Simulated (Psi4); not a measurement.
# Run report: C₂H₆B, energy and gradient calculation

The run: energy and gradient calculation of C₂H₆B, multiplicity 2. Method and program: TPSSh/def2-SVP, UKS (Psi4 1.11).

The geometry comes from this level: PBE0-D4/def2-TZVP.

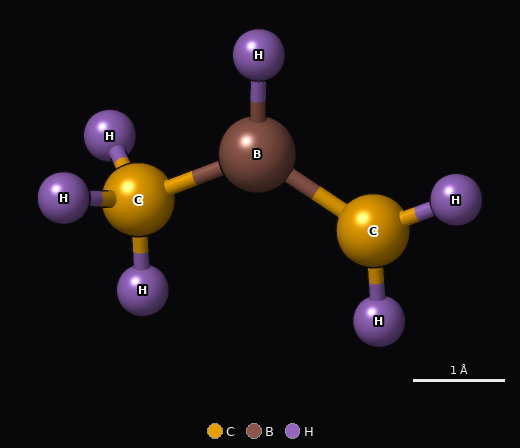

**Figure 1.** The structure (ball-and-stick view, seen at a tilt).

Input file (c2h6b.inp):
```
memory 1.6 GB

molecule system {
  0 2
  C     -0.840100     0.743300    -1.023500
  B      0.191800     0.540800     0.089100
  C      0.525000    -0.860100     0.691800
  H     -1.406600    -0.078400    -1.457800
  H     -1.074500     1.714900    -1.450600
  H      0.769100     1.506600     0.513000
  H     -0.036500    -1.695300     0.267500
  H      1.596100    -1.069200     0.576400
  H      0.364200    -0.849200     1.777100
  units angstrom
  symmetry c1
}

set globals {
  basis def2-SVP
  reference uks
  scf_type df
  orbital_optimizer_package ooo
}

energy_value, wavefunction = gradient('tpssh', return_wfn=True)
```

Run as:
```bash
psi4 -i c2h6b.inp -o c2h6b.out -n 1
```

The program's output:
```
Psi4 1.11 release

gradient() will perform analytic gradient computation.

   => Loading Basis Set <=

    Name: DEF2-SVP
    Role: ORBITAL
    Keyword: BASIS

         ---------------------------------------------------------
                                   SCF
                              UKS Reference
                        1 Threads,   1525 MiB Core
         ---------------------------------------------------------

  ==> Geometry <==

    Molecular point group: c1
    Full point group: C1

    Geometry (in Angstrom), charge = 0, multiplicity = 2:

       Center              X                  Y                   Z               Mass
    ------------   -----------------  -----------------  -----------------  -----------------
         C           -0.804632618221     0.643974091596    -0.955980312006    12.000000000000
         B            0.227267381779     0.441474091596     0.156619687994    11.009305360000
         C            0.560467381779    -0.959425908404     0.759319687994    12.000000000000
         H           -1.371132618221    -0.177725908404    -1.390280312006     1.007825032230
         H           -1.039032618221     1.615574091596    -1.383080312006     1.007825032230
         H            0.804567381779     1.407274091596     0.580519687994     1.007825032230
         H           -0.001032618221    -1.794625908404     0.335019687994     1.007825032230
         H            1.631567381779    -1.168525908404     0.643919687994     1.007825032230
         H            0.399667381779    -0.948525908404     1.844619687994     1.007825032230

  Running in c1 symmetry.

  Rotational constants: A =      1.38449  B =      0.26924  C =      0.23493 [cm^-1]
  Rotational constants: A =  41506.02468  B =   8071.54771  C =   7042.90203 [MHz]
  Nuclear repulsion =   60.660846416013079

  Charge       = 0
  Multiplicity = 2
  Electrons    = 23
  Nalpha       = 12
  Nbeta        = 11

  ==> Algorithm <==

  SCF Algorithm Type is DF.
  DIIS enabled.
  MOM disabled.
  Fractional occupation disabled.
  Guess Type is SAD.
  Energy threshold   = 1.00e-08
  Density threshold  = 1.00e-08
  Integral threshold = 1.00e-12

  ==> Primary Basis <==

  Basis Set: DEF2-SVP
    Blend: DEF2-SVP
    Number of shells: 36
    Number of basis functions: 72
    Number of Cartesian functions: 75
    Spherical Harmonics?: true
    Max angular momentum: 2

  ==> DFT Potential <==

   => LibXC <=

    Version 7.1.2

   => Composite Functional: TPSSH <=

    TPSSh Hyb-GGA Exchange-Correlation Functional

    Deriv               =              1
    GGA                 =           TRUE
    Meta                =           TRUE

    Exchange Hybrid     =           TRUE
    MP2 Hybrid          =          FALSE

   => Exchange Functionals <=

    0.9000   Tao, Perdew, Staroverov & Scuseria

   => Exact (HF) Exchange <=

    0.1000               HF

   => Correlation Functionals <=

    1.0000   Tao, Perdew, Staroverov & Scuseria

   => LibXC Density Thresholds  <==

    XC_HYB_MGGA_XC_TPSSH:  1.00E-15

   => Molecular Quadrature <=

    Radial Scheme          =       TREUTLER
    Pruning Scheme         =           NONE
    Nuclear Scheme         =       TREUTLER

    Blocking Scheme        =         OCTREE
    BS radius alpha        =              1
    Pruning alpha          =              1
    Radial Points          =             75
    Spherical Points       =            302
    Total Points           =         194656
    Total Blocks           =           1481
    Max Points             =            256
    Max Functions          =             72
    Weights Tolerance      =       1.00E-15

   => Loading Basis Set <=

    Name: (DEF2-SVP AUX)
    Role: JKFIT
    Keyword: DF_BASIS_SCF

  ==> Integral Setup <==

  DFHelper Memory: AOs need 0.015 GiB; user supplied 0.239 GiB.
  SCF_SUBTYPE=INCORE selected. In-core MEM_DF algorithm will be used.
  Using in-core AOs.

  ==> MemDFJK: Density-Fitted J/K Matrices <==

    J tasked:                   Yes
    K tasked:                   Yes
    wK tasked:                   No
    Memory [MiB]:               244
    Algorithm:                 Core
    Schwarz Cutoff:           1E-12
    Mask sparsity (%):       0.1543
    Fitting Condition:        1E-10

   => Auxiliary Basis Set <=

  Basis Set: (DEF2-SVP AUX)
    Blend: DEF2-UNIVERSAL-JKFIT
    Number of shells: 111
    Number of basis functions: 333
    Number of Cartesian functions: 387
    Spherical Harmonics?: true
    Max angular momentum: 4

  Cached 100.0% of DFT collocation blocks in 0.878 [GiB].

  Minimum eigenvalue in the overlap matrix is 6.1643313020E-03.
  Reciprocal condition number of the overlap matrix is 1.0837486820E-03.
    Using symmetric orthogonalization.

  ==> Pre-Iterations <==

  SCF Guess: Superposition of Atomic Densities via on-the-fly atomic UHF (no occupation information).

   -------------------------
    Irrep   Nso     Nmo
   -------------------------
     A         72      72
   -------------------------
    Total      72      72
   -------------------------

  ==> Iterations <==

                           Total Energy        Delta E     RMS |[F,P]|

   @DF-UKS iter SAD:  -103.81432691033359   -1.03814e+02   0.00000e+00
   @DF-UKS iter   1:  -104.24286349050240   -1.04243e+02   1.01743e-02 ADIIS+DIIS
   @DF-UKS iter   2:  -104.24286349050240    0.00000e+00   1.10623e-02 EDIIS+DIIS
   @DF-UKS iter   3:  -104.55438649227473   -3.11523e-01   6.18016e-04 EDIIS+DIIS
   @DF-UKS iter   4:  -104.55520575582327   -8.19264e-04   3.90785e-04 ADIIS+DIIS
   @DF-UKS iter   5:  -104.55564812735847   -4.42372e-04   7.55631e-05 DIIS
   @DF-UKS iter   6:  -104.55566735395020   -1.92266e-05   3.13341e-05 DIIS
   @DF-UKS iter   7:  -104.55567071069856   -3.35675e-06   1.20519e-05 DIIS
   @DF-UKS iter   8:  -104.55567144381135   -7.33113e-07   3.08874e-06 DIIS
   @DF-UKS iter   9:  -104.55567149564428   -5.18329e-08   1.59310e-06 DIIS
   @DF-UKS iter  10:  -104.55567150389680   -8.25253e-09   2.96826e-07 DIIS
   @DF-UKS iter  11:  -104.55567150419195   -2.95145e-10   1.71375e-07 DIIS
   @DF-UKS iter  12:  -104.55567150427099   -7.90408e-11   5.03090e-08 DIIS
   @DF-UKS iter  13:  -104.55567150427933   -8.34177e-12   1.75361e-08 DIIS
   @DF-UKS iter  14:  -104.55567150427947   -1.42109e-13   6.68657e-09 Converged
  Energy and wave function converged.

  ==> Post-Iterations <==

   Electrons on quadrature grid:
      Nalpha   =   11.9999952547 ; deviation = -4.745e-06
      Nbeta    =   10.9999936088 ; deviation = -6.391e-06
      Ntotal   =   22.9999888636 ; deviation = -1.114e-05

   @Spin Contamination Metric:   3.399599032E-03
   @S^2 Expected:                7.500000000E-01
   @S^2 Observed:                7.533995990E-01
   @S   Expected:                5.000000000E-01
   @S   Observed:                5.000000000E-01

    Orbital Energies [Eh]
    ---------------------

    Alpha Occupied:

       1A    -10.143009     2A    -10.095768     3A     -6.688777
       4A     -0.683977     5A     -0.650034     6A     -0.449322
       7A     -0.418075     8A     -0.381447     9A     -0.376871
      10A     -0.316591    11A     -0.294787    12A     -0.254131

    Alpha Virtual:

      13A     -0.004165    14A      0.074166    15A      0.098035
      16A      0.113440    17A      0.137668    18A      0.147276
      19A      0.183941    20A      0.220218    21A      0.231686
      22A      0.271982    23A      0.345774    24A      0.363453
      25A      0.421800    26A      0.485310    27A      0.487441
      28A      0.529049    29A      0.587464    30A      0.617370
      31A      0.647470    32A      0.655419    33A      0.667039
      34A      0.678244    35A      0.704678    36A      0.715764
      37A      0.747198    38A      0.848036    39A      0.909148
      40A      0.953622    41A      0.989792    42A      1.196899
      43A      1.222934    44A      1.351238    45A      1.380733
      46A      1.406618    47A      1.562739    48A      1.584355
      49A      1.631119    50A      1.650978    51A      1.691033
      52A      1.797128    53A      1.810502    54A      1.813555
      55A      1.879892    56A      1.945384    57A      1.980276
      58A      2.025826    59A      2.154569    60A      2.156495
      61A      2.193552    62A      2.221815    63A      2.398469
      64A      2.450176    65A      2.502370    66A      2.534394
      67A      2.677324    68A      2.740608    69A      2.871031
      70A      2.971964    71A      3.011213    72A      3.089187

    Beta Occupied:

       1A    -10.129906     2A    -10.095892     3A     -6.687211
       4A     -0.671642     5A     -0.626153     6A     -0.441430
       7A     -0.411130     8A     -0.378791     9A     -0.372939
      10A     -0.309779    11A     -0.293663

    Beta Virtual:

      12A     -0.134572    13A      0.041908    14A      0.078370
      15A      0.105477    16A      0.118160    17A      0.138851
      18A      0.152607    19A      0.193008    20A      0.222951
      21A      0.235679    22A      0.276969    23A      0.363661
      24A      0.369182    25A      0.436323    26A      0.490021
      27A      0.511132    28A      0.594718    29A      0.595942
      30A      0.630676    31A      0.656526    32A      0.673015
      33A      0.680670    34A      0.681517    35A      0.712549
      36A      0.731271    37A      0.758726    38A      0.859602
      39A      0.912200    40A      0.976055    41A      1.013364
      42A      1.227755    43A      1.241816    44A      1.374928
      45A      1.400487    46A      1.418715    47A      1.563801
      48A      1.597788    49A      1.663474    50A      1.673586
      51A      1.726833    52A      1.805510    53A      1.814929
      54A      1.815515    55A      1.884346    56A      1.952571
      57A      2.033911    58A      2.045018    59A      2.167826
      60A      2.205023    61A      2.217867    62A      2.276985
      63A      2.406709    64A      2.453695    65A      2.506797
      66A      2.566328    67A      2.697102    68A      2.747781
      69A      2.913681    70A      2.972998    71A      3.021394
      72A      3.145215

    Final Occupation by Irrep:
              A
    DOCC [    11 ]
    SOCC [     1 ]
    NA   [    12 ]
    NB   [    11 ]

  @DF-UKS Final Energy:  -104.55567150428027

   => Energetics <=

    Nuclear Repulsion Energy =             60.6608464160130794
    One-Electron Energy =                -258.6128902329884909
    Two-Electron Energy =                 108.8911286190585770
    DFT Exchange-Correlation Energy =     -15.4947563063634242
    Empirical Dispersion Energy =           0.0000000000000000
    VV10 Nonlocal Energy =                  0.0000000000000000
    Total Energy =                       -104.5556715042802693

  UHF NO Occupations:
  HONO-2 :   10  A 1.9997133
  HONO-1 :   11  A 1.9988375
  HONO-0 :   12  A 1.0000000
  LUNO+0 :   13  A 0.0011625
  LUNO+1 :   14  A 0.0002867
  LUNO+2 :   15  A 0.0001550
  LUNO+3 :   16  A 0.0000621

Computation Completed

Properties will be evaluated at   0.000000,   0.000000,   0.000000 [a0]

Properties computed using the SCF density matrix

 Multipole Moments:

 ------------------------------------------------------------------------------------
     Multipole            Electronic (a.u.)      Nuclear  (a.u.)        Total (a.u.)
 ------------------------------------------------------------------------------------

 L = 1.  Multiply by 2.5417464519 to convert [e a0] to [Debye]
 Dipole X            :         -0.3976234            0.1813188           -0.2163046
 Dipole Y            :          1.2953950           -1.4208773           -0.1254823
 Dipole Z            :         -0.6457647            0.4419178           -0.2038469
 Magnitude           :                                                    0.3226253

 ------------------------------------------------------------------------------------

	total time  =         18 seconds =       0.30 minutes

         ------------------------------------------------------------
                                   SCF GRAD
         ------------------------------------------------------------

  ==> Geometry <==

    Molecular point group: c1
    Full point group: C1

    Geometry (in Angstrom), charge = 0, multiplicity = 2:

       Center              X                  Y                   Z               Mass
    ------------   -----------------  -----------------  -----------------  -----------------
         C           -0.804632618221     0.643974091596    -0.955980312006    12.000000000000
         B            0.227267381779     0.441474091596     0.156619687994    11.009305360000
         C            0.560467381779    -0.959425908404     0.759319687994    12.000000000000
         H           -1.371132618221    -0.177725908404    -1.390280312006     1.007825032230
         H           -1.039032618221     1.615574091596    -1.383080312006     1.007825032230
         H            0.804567381779     1.407274091596     0.580519687994     1.007825032230
         H           -0.001032618221    -1.794625908404     0.335019687994     1.007825032230
         H            1.631567381779    -1.168525908404     0.643919687994     1.007825032230
         H            0.399667381779    -0.948525908404     1.844619687994     1.007825032230

  Nuclear repulsion =   60.660846416013079

  ==> Basis Set <==

  Basis Set: DEF2-SVP
    Blend: DEF2-SVP
    Number of shells: 36
    Number of basis functions: 72
    Number of Cartesian functions: 75
    Spherical Harmonics?: true
    Max angular momentum: 2

  ==> DFJKGrad: Density-Fitted SCF Gradients <==

    Gradient:                    1
    J tasked:                  Yes
    K tasked:                  Yes
    wK tasked:                  No
    Integrals threads:           1
    Memory [MiB]:             1144
    Schwarz Cutoff:          1E-12
    Fitting Condition:       1E-10

   => Auxiliary Basis Set <=

  Basis Set: (DEF2-SVP AUX)
    Blend: DEF2-UNIVERSAL-JKFIT
    Number of shells: 111
    Number of basis functions: 333
    Number of Cartesian functions: 387
    Spherical Harmonics?: true
    Max angular momentum: 4

  ==> DFT Potential <==

   => LibXC <=

    Version 7.1.2

   => Composite Functional: TPSSH <=

    TPSSh Hyb-GGA Exchange-Correlation Functional

    Deriv               =              1
    GGA                 =           TRUE
    Meta                =           TRUE

    Exchange Hybrid     =           TRUE
    MP2 Hybrid          =          FALSE

   => Exchange Functionals <=

    0.9000   Tao, Perdew, Staroverov & Scuseria

   => Exact (HF) Exchange <=

    0.1000               HF

   => Correlation Functionals <=

    1.0000   Tao, Perdew, Staroverov & Scuseria

   => LibXC Density Thresholds  <==

    XC_HYB_MGGA_XC_TPSSH:  1.00E-15

   => Molecular Quadrature <=

    Radial Scheme          =       TREUTLER
    Pruning Scheme         =           NONE
    Nuclear Scheme         =       TREUTLER

    Blocking Scheme        =         OCTREE
    BS radius alpha        =              1
    Pruning alpha          =              1
    Radial Points          =             75
    Spherical Points       =            302
    Total Points           =         194656
    Total Blocks           =           1481
    Max Points             =            256
    Max Functions          =             72
    Weights Tolerance      =       1.00E-15

  -Total Gradient:
     Atom            X                  Y                   Z
    ------   -----------------  -----------------  -----------------
       1       -0.000255478199    -0.000163654276    -0.000271255018
       2       -0.001485991552    -0.000850835415    -0.001391191925
       3        0.000469756544    -0.000058418049     0.000527381200
       4        0.003933880744     0.005210255584     0.003128939261
       5        0.001773009140    -0.006495908309     0.003072697477
       6       -0.002287537712    -0.003705975756    -0.001701309540
       7        0.003100980375     0.005021666148     0.002240164082
       8       -0.006158449616     0.001174637405     0.000643061254
       9        0.000921308640    -0.000088890743    -0.006244225544

	total time  =          2 seconds =       0.03 minutes

    Psi4 run time: 0:00:20.19
```

Summary:

| quantity | value |
| --- | --- |
| outcome | converged |
| total energy | −104.555672 hartree |
| basis functions | 72 |
| largest force | 0.381 eV/Å |
| ⟨S²⟩ | 0.753 |
| dipole moment | 0.82 D |
| hardware | 1 thread of Intel Xeon (Granite Rapids), 16 GiB of memory available, shared host |
| wall time | 21 s |
| peak memory | 1.1 GiB |
